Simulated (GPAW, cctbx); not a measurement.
# Spherical atoms fitted to a bonded crystal: Li₃BrO

Li₃BrO in the cubic space group Pm3̄m, with a = 4.014 Å. X-ray intensities were simulated from a PBE density from GPAW (a 550 eV cutoff and 5 × 5 × 5 k-points), with known thermal motion and noise (60,000 counts for the strongest reflection, and 1.5 % on top), and then refined in cctbx with spherical atoms, as is usual. The goodness of fit tells how far the misfit exceeds the noise, for three ranges of the data; d is the spacing of the reflecting planes.

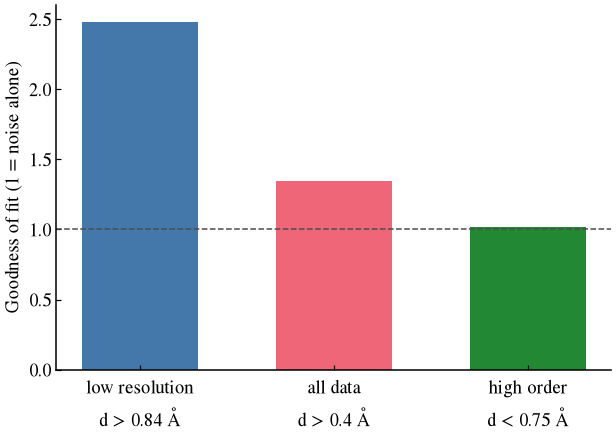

With the low-resolution data alone the goodness of fit is 2.5, with the high-order data 1.0. The shared and shifted outer electrons show at low angles; at high angles the cores do nearly all of the scattering, and they stay spherical. In all three fits the displacement parameters stay within 5 % or three standard uncertainties of the true ones.

The run says nothing on whether this crystal structure is the stable one.

Run times and hardware (Li3BrO), on shared hosts:

| program | run | level | atoms | k-mesh | cutoff | hardware | runs | wall time |
| --- | --- | --- | --- | --- | --- | --- | --- | --- |
| GPAW | SCF and density | PBE | 5 | 5×5×5 | 550 eV | 4 MPI ranks of Arm Neoverse V1 | 1 | 6.3 s |
| cctbx | simulated reflections | – | – | – | – | 1 thread of Arm Neoverse V1 | 1 | 0.3 s |
| cctbx | refinement | – | – | – | – | 1 thread of Arm Neoverse V1 | 3 | 0.37 s each |

Each time is that of one step. Some steps read the files of earlier runs, which need not all be listed here.
